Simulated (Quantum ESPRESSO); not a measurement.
# Band gap under strain: alpha-Ga₂Se₃ ferroelectric layer monolayer

Runs of an alpha-Ga₂Se₃ ferroelectric layer monolayer, by vdW-DF-cx in Quantum ESPRESSO; each point is a run of its own.

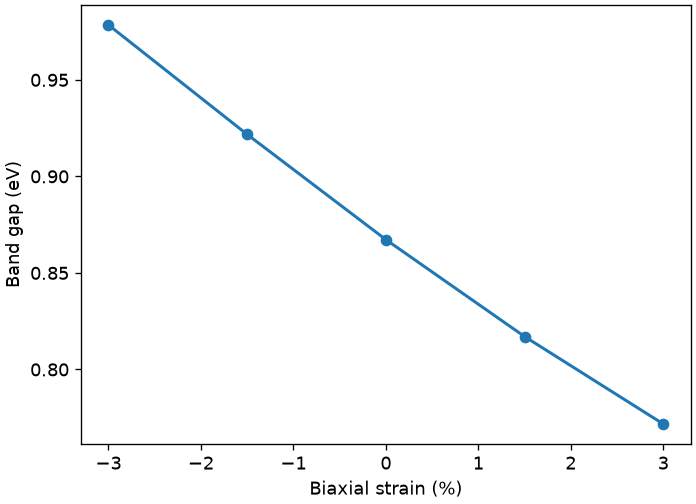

The gap is 0.87 eV in the starting cell, from which the strain counts, 0.98 eV at −3 % and 0.77 eV at +3 %. Among these cells the one at −1.5 % has the lowest energy, so the starting cell isn't quite the equilibrium of this functional. The gaps are taken between the mesh's k-points, so a finer mesh can make them a little smaller.

```
Biaxial strain (%)  Band gap (eV)
                −3          0.978
              −1.5          0.922
                 0          0.867
               1.5          0.817
                 3          0.772
```

Unless a measurement is named, the values are calculated.

Measured cost: 7.5 min on 4 MPI ranks of Arm Neoverse V2, shared host (Quantum ESPRESSO, whole script of 5 runs, vdW-DF-cx, Ga2Se3, k-mesh 12×12×1, cutoff 40 Ry).

[This study's Quantum ESPRESSO runs used version 7.5.]
